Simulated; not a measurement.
**CH$_{5}$ClMgO$_{2}$: molecular dynamics (part 1 of 3)**

System: CH$_{5}$ClMgO$_{2}$.
Method: UKS B3LYP-D4/6-31G*.

It belongs to a series of runs on one base structure; here: dynamics from the highest image of the converged band. Figures and captions count atoms from 1; the log counts them from 0 in places.

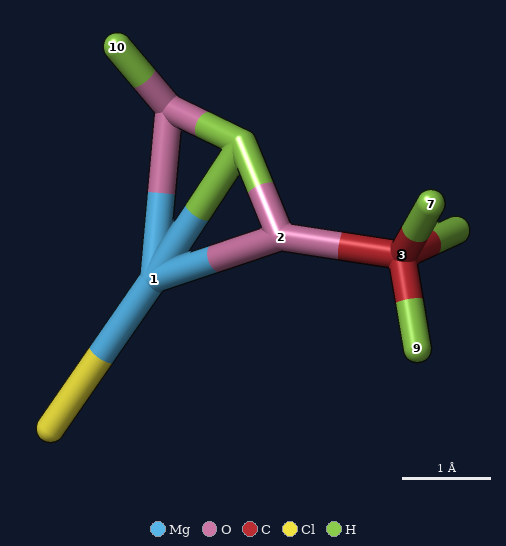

The structure as given in the input (stick view, seen at a tilt; atoms are numbered from 1 in the order of the input). Sticks mark near contacts. Bond lengths as drawn: Cl–Mg 2.21 Å, C–H 1.10 Å, C–O 1.41 Å, H–Mg 1.99 Å, H–O 0.97 to 1.24 Å and Mg–O 1.94 to 1.96 Å.

### Input file
```yaml
crystal:
  periodic: [false, false, false]
  atoms:
    - { symbol: Mg, position_ang: [-1.202312, 0.08412, 1.112453] }
    - { symbol: O, position_ang: [0.051029, -0.389786, -0.295071] }
    - { symbol: C, position_ang: [0.449674, -0.037654, -1.605618] }
    - { symbol: Cl, position_ang: [-3.351928, 0.251777, 1.610224] }
    - { symbol: H, position_ang: [0.730511, -0.10635, 0.698761] }
    - { symbol: O, position_ang: [0.597593, 0.278206, 1.852572] }
    - { symbol: H, position_ang: [1.291317, -0.66245, -1.930282] }
    - { symbol: H, position_ang: [0.756246, 1.016645, -1.669053] }
    - { symbol: H, position_ang: [-0.382591, -0.198579, -2.30012] }
    - { symbol: H, position_ang: [1.060461, -0.235927, 2.526237] }
magnetization:
  spin_polarized: true
basis:
  gaussian: { orbitals: "6-31G*" }
hamiltonian:
  xc: b3lyp
  dispersion: d4
md:
  timestep: 0.5
  n_steps: 173
  ensemble: nve
  temperature: 100.0
  initial_velocities: maxwell_boltzmann
  seed: 2267
```

Command:
```bash
dft run input.yaml --threads 2 --pin off --max-ram 3072MiB --backend cpu --events-out ev --progress --plain --runs-dir out
```

### Output
```
Engine: dft, aarch64-unknown-linux-gnu
Functional definition: B3LYP
  parameter a0 = 0.2
  parameter ax = 0.72
  parameter ac = 0.81
  exchange = (1 - a0 - ax)*slater_x + ax*b88_x + a0*exact_x
  correlation = (1 - ac)*vwn_rpa_c + ac*lyp_c
948 factors; integrals over basis functions are off by at most 5.7e-4 eV
mean field evaluation 1: about -23174.7274 eV, gradient 4.7e1 eV
mean field evaluation 2: about -23161.2117 eV, gradient 7.6e1 eV
mean field evaluation 4: about -23183.1846 eV, gradient 3.0e0 eV
mean field evaluation 8: about -23183.2502 eV, gradient 5.7e-2 eV
mean field -23183.25024500 eV, -851.9687323324 hartree, gradient 8.5e-5 eV, S^2 0.000000; 0 other end points of the search recorded, 0 dependent functions left out
the calculation of the forces begins
reference -23183.25052608 eV, -851.9687426617 hartree; 28, 28 occupied and 65, 65 virtual orbitals, 948 factors
md step     0: t =     0.00 fs  T =   100.0 K  F+E_penalty+E_count = -23183.49523910 eV  E_kin = 0.103408 eV  conserved = -23183.39183111 eV  (27 SCF iters)
these checks for a lower state are left out or cut short: starts, cluster_reference, orbital_swaps, neighbouring_geometries, increment
948 factors; integrals over basis functions are off by at most 5.8e-4 eV
mean field evaluation 16: about -23183.2213 eV, gradient 4.1e-1 eV
mean field -23183.24872762 eV, -851.9686765697 hartree, gradient 9.4e-6 eV, S^2 0.000000; 0 other end points of the search recorded, 0 dependent functions left out
the calculation of the forces begins
reference -23183.24900883 eV, -851.9686869039 hartree; 28, 28 occupied and 65, 65 virtual orbitals, 948 factors
md step     1: t =     0.50 fs  T =    98.6 K  F+E_penalty+E_count = -23183.49374340 eV  E_kin = 0.101928 eV  conserved = -23183.39181590 eV  (27 SCF iters, 11 dispersion substeps)
[... from here on the SCF iterations and repeated set-up lines of each step are left out, up to the last step ...]
md step     2: t =     1.00 fs  T =    94.3 K  F+E_penalty+E_count = -23183.48929851 eV  E_kin = 0.097537 eV  conserved = -23183.39176173 eV  (27 SCF iters, 11 dispersion substeps)
md step     3: t =     1.50 fs  T =    88.1 K  F+E_penalty+E_count = -23183.48277462 eV  E_kin = 0.091087 eV  conserved = -23183.39168728 eV  (26 SCF iters, 11 dispersion substeps)
md step     4: t =     2.00 fs  T =    81.0 K  F+E_penalty+E_count = -23183.47535635 eV  E_kin = 0.083740 eV  conserved = -23183.39161608 eV  (26 SCF iters, 11 dispersion substeps)
md step     5: t =     2.50 fs  T =    74.1 K  F+E_penalty+E_count = -23183.46817332 eV  E_kin = 0.076606 eV  conserved = -23183.39156748 eV  (26 SCF iters, 11 dispersion substeps)
md step     6: t =     3.00 fs  T =    68.1 K  F+E_penalty+E_count = -23183.46199537 eV  E_kin = 0.070445 eV  conserved = -23183.39155055 eV  (25 SCF iters, 11 dispersion substeps)
md step     7: t =     3.50 fs  T =    63.4 K  F+E_penalty+E_count = -23183.45708789 eV  E_kin = 0.065525 eV  conserved = -23183.39156256 eV  (25 SCF iters, 11 dispersion substeps)
md step     8: t =     4.00 fs  T =    59.6 K  F+E_penalty+E_count = -23183.45326063 eV  E_kin = 0.061671 eV  conserved = -23183.39158963 eV  (26 SCF iters, 11 dispersion substeps)
md step     9: t =     4.50 fs  T =    56.5 K  F+E_penalty+E_count = -23183.45008648 eV  E_kin = 0.058474 eV  conserved = -23183.39161258 eV  (25 SCF iters, 11 dispersion substeps)
md step    10: t =     5.00 fs  T =    53.8 K  F+E_penalty+E_count = -23183.44720171 eV  E_kin = 0.055587 eV  conserved = -23183.39161507 eV  (25 SCF iters, 11 dispersion substeps)
md step    11: t =     5.50 fs  T =    51.2 K  F+E_penalty+E_count = -23183.44456165 eV  E_kin = 0.052970 eV  conserved = -23183.39159116 eV  (26 SCF iters, 11 dispersion substeps)
md step    12: t =     6.00 fs  T =    49.3 K  F+E_penalty+E_count = -23183.44253188 eV  E_kin = 0.050983 eV  conserved = -23183.39154908 eV  (26 SCF iters, 11 dispersion substeps)
md step    13: t =     6.50 fs  T =    48.6 K  F+E_penalty+E_count = -23183.44176052 eV  E_kin = 0.050253 eV  conserved = -23183.39150763 eV  (26 SCF iters, 11 dispersion substeps)
md step    14: t =     7.00 fs  T =    49.7 K  F+E_penalty+E_count = -23183.44288934 eV  E_kin = 0.051403 eV  conserved = -23183.39148660 eV  (26 SCF iters, 11 dispersion substeps)
md step    15: t =     7.50 fs  T =    53.0 K  F+E_penalty+E_count = -23183.44625143 eV  E_kin = 0.054756 eV  conserved = -23183.39149582 eV  (26 SCF iters, 11 dispersion substeps)
md step    16: t =     8.00 fs  T =    58.2 K  F+E_penalty+E_count = -23183.45171144 eV  E_kin = 0.060179 eV  conserved = -23183.39153244 eV  (26 SCF iters, 11 dispersion substeps)
md step    17: t =     8.50 fs  T =    64.9 K  F+E_penalty+E_count = -23183.45870638 eV  E_kin = 0.067123 eV  conserved = -23183.39158363 eV  (26 SCF iters, 11 dispersion substeps)
md step    18: t =     9.00 fs  T =    72.3 K  F+E_penalty+E_count = -23183.46643882 eV  E_kin = 0.074804 eV  conserved = -23183.39163528 eV  (26 SCF iters, 11 dispersion substeps)
md step    19: t =     9.50 fs  T =    79.7 K  F+E_penalty+E_count = -23183.47410377 eV  E_kin = 0.082427 eV  conserved = -23183.39167641 eV  (26 SCF iters, 11 dispersion substeps)
md step    20: t =    10.00 fs  T =    86.4 K  F+E_penalty+E_count = -23183.48105892 eV  E_kin = 0.089356 eV  conserved = -23183.39170290 eV  (28 SCF iters, 11 dispersion substeps)
md step    21: t =    10.50 fs  T =    92.0 K  F+E_penalty+E_count = -23183.48689297 eV  E_kin = 0.095177 eV  conserved = -23183.39171634 eV  (31 SCF iters, 11 dispersion substeps)
md step    22: t =    11.00 fs  T =    96.4 K  F+E_penalty+E_count = -23183.49140431 eV  E_kin = 0.099683 eV  conserved = -23183.39172124 eV  (31 SCF iters, 11 dispersion substeps)
md step    23: t =    11.50 fs  T =    99.4 K  F+E_penalty+E_count = -23183.49452876 eV  E_kin = 0.102806 eV  conserved = -23183.39172279 eV  (31 SCF iters, 11 dispersion substeps)
md step    24: t =    12.00 fs  T =   101.1 K  F+E_penalty+E_count = -23183.49626134 eV  E_kin = 0.104537 eV  conserved = -23183.39172392 eV  (32 SCF iters, 11 dispersion substeps)
md step    25: t =    12.50 fs  T =   101.4 K  F+E_penalty+E_count = -23183.49661436 eV  E_kin = 0.104891 eV  conserved = -23183.39172354 eV  (31 SCF iters, 11 dispersion substeps)
md step    26: t =    13.00 fs  T =   100.5 K  F+E_penalty+E_count = -23183.49563629 eV  E_kin = 0.103919 eV  conserved = -23183.39171715 eV  (30 SCF iters, 11 dispersion substeps)
md step    27: t =    13.50 fs  T =    98.4 K  F+E_penalty+E_count = -23183.49348181 eV  E_kin = 0.101782 eV  conserved = -23183.39169982 eV  (31 SCF iters, 11 dispersion substeps)
md step    28: t =    14.00 fs  T =    95.6 K  F+E_penalty+E_count = -23183.49048605 eV  E_kin = 0.098817 eV  conserved = -23183.39166949 eV  (31 SCF iters, 11 dispersion substeps)
md step    29: t =    14.50 fs  T =    92.4 K  F+E_penalty+E_count = -23183.48717974 eV  E_kin = 0.095548 eV  conserved = -23183.39163211 eV  (31 SCF iters, 11 dispersion substeps)
md step    30: t =    15.00 fs  T =    89.5 K  F+E_penalty+E_count = -23183.48419313 eV  E_kin = 0.092594 eV  conserved = -23183.39159928 eV  (31 SCF iters, 11 dispersion substeps)
md step    31: t =    15.50 fs  T =    87.5 K  F+E_penalty+E_count = -23183.48207295 eV  E_kin = 0.090490 eV  conserved = -23183.39158270 eV  (31 SCF iters, 11 dispersion substeps)
md step    32: t =    16.00 fs  T =    86.6 K  F+E_penalty+E_count = -23183.48110262 eV  E_kin = 0.089516 eV  conserved = -23183.39158670 eV  (26 SCF iters, 11 dispersion substeps)
md step    33: t =    16.50 fs  T =    86.7 K  F+E_penalty+E_count = -23183.48123689 eV  E_kin = 0.089632 eV  conserved = -23183.39160521 eV  (26 SCF iters, 11 dispersion substeps)
md step    34: t =    17.00 fs  T =    87.6 K  F+E_penalty+E_count = -23183.48219651 eV  E_kin = 0.090571 eV  conserved = -23183.39162571 eV  (26 SCF iters, 11 dispersion substeps)
md step    35: t =    17.50 fs  T =    89.0 K  F+E_penalty+E_count = -23183.48366320 eV  E_kin = 0.092026 eV  conserved = -23183.39163700 eV  (25 SCF iters, 11 dispersion substeps)
md step    36: t =    18.00 fs  T =    90.7 K  F+E_penalty+E_count = -23183.48545420 eV  E_kin = 0.093818 eV  conserved = -23183.39163584 eV  (25 SCF iters, 11 dispersion substeps)
md step    37: t =    18.50 fs  T =    92.8 K  F+E_penalty+E_count = -23183.48757797 eV  E_kin = 0.095950 eV  conserved = -23183.39162758 eV  (25 SCF iters, 11 dispersion substeps)
md step    38: t =    19.00 fs  T =    95.3 K  F+E_penalty+E_count = -23183.49015674 eV  E_kin = 0.098535 eV  conserved = -23183.39162190 eV  (25 SCF iters, 11 dispersion substeps)
md step    39: t =    19.50 fs  T =    98.3 K  F+E_penalty+E_count = -23183.49327805 eV  E_kin = 0.101652 eV  conserved = -23183.39162655 eV  (25 SCF iters, 11 dispersion substeps)
md step    40: t =    20.00 fs  T =   101.8 K  F+E_penalty+E_count = -23183.49686944 eV  E_kin = 0.105226 eV  conserved = -23183.39164374 eV  (29 SCF iters, 11 dispersion substeps)
md step    41: t =    20.50 fs  T =   105.4 K  F+E_penalty+E_count = -23183.50066428 eV  E_kin = 0.108996 eV  conserved = -23183.39166820 eV  (25 SCF iters, 11 dispersion substeps)
md step    42: t =    21.00 fs  T =   108.9 K  F+E_penalty+E_count = -23183.50428247 eV  E_kin = 0.112593 eV  conserved = -23183.39168942 eV  (25 SCF iters, 11 dispersion substeps)
md step    43: t =    21.50 fs  T =   111.9 K  F+E_penalty+E_count = -23183.50739435 eV  E_kin = 0.115699 eV  conserved = -23183.39169578 eV  (27 SCF iters, 11 dispersion substeps)
md step    44: t =    22.00 fs  T =   114.3 K  F+E_penalty+E_count = -23183.50990182 eV  E_kin = 0.118222 eV  conserved = -23183.39167972 eV  (26 SCF iters, 13 dispersion substeps)
md step    45: t =    22.50 fs  T =   116.4 K  F+E_penalty+E_count = -23183.51205511 eV  E_kin = 0.120413 eV  conserved = -23183.39164227 eV  (26 SCF iters, 13 dispersion substeps)
md step    46: t =    23.00 fs  T =   118.8 K  F+E_penalty+E_count = -23183.51443362 eV  E_kin = 0.122839 eV  conserved = -23183.39159505 eV  (26 SCF iters, 13 dispersion substeps)
md step    47: t =    23.50 fs  T =   122.0 K  F+E_penalty+E_count = -23183.51776152 eV  E_kin = 0.126204 eV  conserved = -23183.39155790 eV  (26 SCF iters, 13 dispersion substeps)
md step    48: t =    24.00 fs  T =   126.7 K  F+E_penalty+E_count = -23183.52260306 eV  E_kin = 0.131053 eV  conserved = -23183.39155001 eV  (26 SCF iters, 13 dispersion substeps)
md step    49: t =    24.50 fs  T =   133.0 K  F+E_penalty+E_count = -23183.52907029 eV  E_kin = 0.137491 eV  conserved = -23183.39157959 eV  (25 SCF iters, 13 dispersion substeps)
md step    50: t =    25.00 fs  T =   140.3 K  F+E_penalty+E_count = -23183.53670497 eV  E_kin = 0.145068 eV  conserved = -23183.39163680 eV  (26 SCF iters, 13 dispersion substeps)
md step    51: t =    25.50 fs  T =   147.9 K  F+E_penalty+E_count = -23183.54463242 eV  E_kin = 0.152935 eV  conserved = -23183.39169724 eV  (26 SCF iters, 13 dispersion substeps)
md step    52: t =    26.00 fs  T =   154.9 K  F+E_penalty+E_count = -23183.55193357 eV  E_kin = 0.160199 eV  conserved = -23183.39173462 eV  (27 SCF iters, 13 dispersion substeps)
md step    53: t =    26.50 fs  T =   160.8 K  F+E_penalty+E_count = -23183.55804773 eV  E_kin = 0.166313 eV  conserved = -23183.39173431 eV  (25 SCF iters, 13 dispersion substeps)
md step    54: t =    27.00 fs  T =   165.7 K  F+E_penalty+E_count = -23183.56299732 eV  E_kin = 0.171297 eV  conserved = -23183.39170044 eV  (25 SCF iters, 13 dispersion substeps)
md step    55: t =    27.50 fs  T =   169.9 K  F+E_penalty+E_count = -23183.56732727 eV  E_kin = 0.175675 eV  conserved = -23183.39165227 eV  (26 SCF iters, 13 dispersion substeps)
md step    56: t =    28.00 fs  T =   174.3 K  F+E_penalty+E_count = -23183.57180757 eV  E_kin = 0.180194 eV  conserved = -23183.39161381 eV  (26 SCF iters, 13 dispersion substeps)
md step    57: t =    28.50 fs  T =   179.3 K  F+E_penalty+E_count = -23183.57705484 eV  E_kin = 0.185451 eV  conserved = -23183.39160364 eV  (26 SCF iters, 13 dispersion substeps)
md step    58: t =    29.00 fs  T =   185.3 K  F+E_penalty+E_count = -23183.58323852 eV  E_kin = 0.191610 eV  conserved = -23183.39162811 eV  (25 SCF iters, 13 dispersion substeps)
md step    59: t =    29.50 fs  T =   191.8 K  F+E_penalty+E_count = -23183.58997459 eV  E_kin = 0.198294 eV  conserved = -23183.39168058 eV  (25 SCF iters, 13 dispersion substeps)
md step    60: t =    30.00 fs  T =   197.9 K  F+E_penalty+E_count = -23183.59642426 eV  E_kin = 0.204680 eV  conserved = -23183.39174456 eV  (25 SCF iters, 13 dispersion substeps)
md step    61: t =    30.50 fs  T =   202.8 K  F+E_penalty+E_count = -23183.60155232 eV  E_kin = 0.209753 eV  conserved = -23183.39179902 eV  (26 SCF iters, 13 dispersion substeps)
md step    62: t =    31.00 fs  T =   205.6 K  F+E_penalty+E_count = -23183.60446156 eV  E_kin = 0.212636 eV  conserved = -23183.39182510 eV  (26 SCF iters, 15 dispersion substeps)
md step    63: t =    31.50 fs  T =   205.9 K  F+E_penalty+E_count = -23183.60469284 eV  E_kin = 0.212879 eV  conserved = -23183.39181358 eV  (29 SCF iters, 15 dispersion substeps)
md step    64: t =    32.00 fs  T =   203.7 K  F+E_penalty+E_count = -23183.60237464 eV  E_kin = 0.210605 eV  conserved = -23183.39176954 eV  (26 SCF iters, 15 dispersion substeps)
md step    65: t =    32.50 fs  T =   199.6 K  F+E_penalty+E_count = -23183.59815169 eV  E_kin = 0.206442 eV  conserved = -23183.39170989 eV  (26 SCF iters, 15 dispersion substeps)
md step    66: t =    33.00 fs  T =   194.6 K  F+E_penalty+E_count = -23183.59292673 eV  E_kin = 0.201271 eV  conserved = -23183.39165548 eV  (25 SCF iters, 15 dispersion substeps)
md step    67: t =    33.50 fs  T =   189.5 K  F+E_penalty+E_count = -23183.58754685 eV  E_kin = 0.195927 eV  conserved = -23183.39161973 eV  (25 SCF iters, 15 dispersion substeps)
md step    68: t =    34.00 fs  T =   184.7 K  F+E_penalty+E_count = -23183.58259509 eV  E_kin = 0.190991 eV  conserved = -23183.39160405 eV  (25 SCF iters, 15 dispersion substeps)
md step    69: t =    34.50 fs  T =   180.6 K  F+E_penalty+E_count = -23183.57836074 eV  E_kin = 0.186759 eV  conserved = -23183.39160149 eV  (26 SCF iters, 15 dispersion substeps)
md step    70: t =    35.00 fs  T =   177.3 K  F+E_penalty+E_count = -23183.57493882 eV  E_kin = 0.183335 eV  conserved = -23183.39160370 eV  (26 SCF iters, 15 dispersion substeps)
md step    71: t =    35.50 fs  T =   174.8 K  F+E_penalty+E_count = -23183.57234780 eV  E_kin = 0.180740 eV  conserved = -23183.39160794 eV  (26 SCF iters, 15 dispersion substeps)
md step    72: t =    36.00 fs  T =   173.1 K  F+E_penalty+E_count = -23183.57057813 eV  E_kin = 0.178963 eV  conserved = -23183.39161510 eV  (26 SCF iters, 15 dispersion substeps)
md step    73: t =    36.50 fs  T =   172.1 K  F+E_penalty+E_count = -23183.56957830 eV  E_kin = 0.177952 eV  conserved = -23183.39162627 eV  (26 SCF iters, 15 dispersion substeps)
md step    74: t =    37.00 fs  T =   171.7 K  F+E_penalty+E_count = -23183.56923608 eV  E_kin = 0.177597 eV  conserved = -23183.39163904 eV  (27 SCF iters, 15 dispersion substeps)
md step    75: t =    37.50 fs  T =   171.9 K  F+E_penalty+E_count = -23183.56941251 eV  E_kin = 0.177766 eV  conserved = -23183.39164619 eV  (32 SCF iters, 15 dispersion substeps)
md step    76: t =    38.00 fs  T =   172.5 K  F+E_penalty+E_count = -23183.57003735 eV  E_kin = 0.178396 eV  conserved = -23183.39164134 eV  (32 SCF iters, 15 dispersion substeps)
```

Timing: the B3LYP-D4/6-31G* dynamics run behind this (10 atoms in its input) took 12 min of wall time on 2 threads of Arm Neoverse V1, with a peak memory of 0.28 GiB. The host was shared, and the program was a development build.
